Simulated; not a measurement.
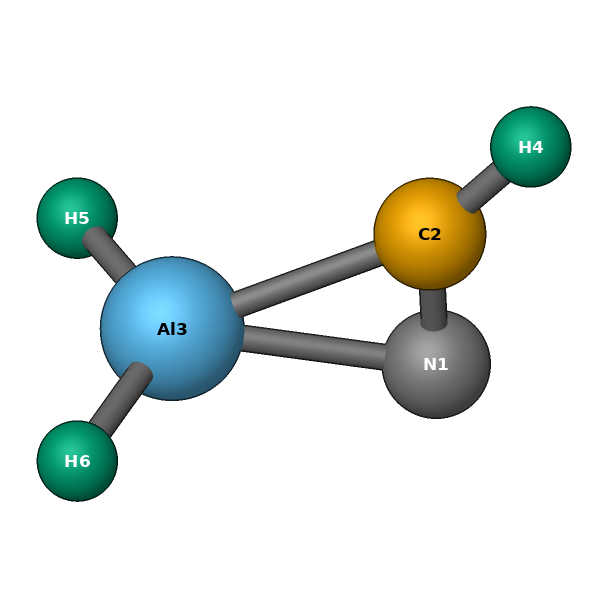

The questions are on Mulliken charges. Charge 0, doublet. The geometry was computed by an optimisation with PBE-D4/def2-SVP. No frequency run is at hand to confirm it as a minimum. Level of theory: UKS PBE-D4/def2-SVP.

List the Mulliken charges.

```csv
atom,value (e)
N1,−0.18
C2,−0.04
Al3,0.42
H4,0.08
H5,−0.14
H6,−0.14
```

Mulliken values depend strongly on the basis set and can even reverse the polarity of a bond.

Timing: the run behind this (6 atoms in its input) took 31 s of wall time on 2 threads of Arm Neoverse V2. The host was shared, and the program was a development build.
